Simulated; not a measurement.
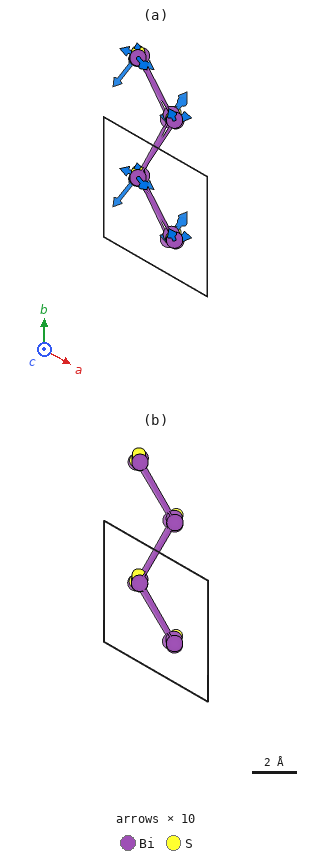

The structure of a crystal of Bi2S (a generated structure, set up in P1) (coarse preliminary run) before (top) and after (bottom) a relaxation, at one scale. The blue arrows give the displacements (the part carried along by the change of the cell is left out), 10 times their true length.

The picture is a ball-and-stick view of the cell of the calculation, repeated 1 × 2 × 1 with one cell outlined, seen along the c axis.

Level of theory: DFT PBE, scalar-relativistic, plane waves, PAW. Set-up: plane-wave cutoff 420 eV; k-point mesh 6 × 6 × 2; occupations gaussian; smearing width 0.2 eV; no spin polarisation; cell and atoms relaxed; force threshold 0.025 eV/Å; at most 60 steps.

**What changed between the two?**

The run was cut off at its time limit before the relaxation converged, so the last structure is only a point on the way. The atom that moves furthest relative to the cell is a Bi atom (0.20 Å roughly along [−2 −3 0]). Largest moves by element: Bi 0.20 Å, S 0.16 Å. The volume changes by +2.3 %, with a 5.475 → 5.488 Å (+0.2 %), b 5.479 → 5.526 Å (+0.9 %), c 17.530 → 17.710 Å (+1.0 %), γ 120.0° → 119.8°. Near-neighbour distances that change, for instance: Bi–Bi 2.906 → 3.275 Å, Bi–S 2.267 → 2.478 Å, Bi–Bi 3.358 → 3.164 Å, Bi–Bi 3.404 → 3.212 Å. Among the angles between lasting bonds that change: Bi–Bi–Bi 112.1° → 122.0°, Bi–Bi–Bi 125.9° → 120.2°, Bi–Bi–S 173.6° → 178.8°. The space group stays P1 (No. 1). After 1 geometry step the energy has fallen by 1.052 eV per cell of the calculation. Largest force component: 3.8 eV/Å at the start, 1.1 eV/Å at the end. The pressure goes from 2.36 to 0.10 GPa.

Time and hardware: the PBE cell relaxation behind this (12 atoms in its input) was stopped at its time limit after 9.6 min of wall time on one thread of Arm Neoverse V1, with a peak memory of 1.3 GiB. Command: `dft run input.yaml --threads 1 --pin off --max-ram 2560MiB --backend cpu --events-out ev --progress --plain --runs-dir out`. The host was shared, so the time is rough. The program was a development build.
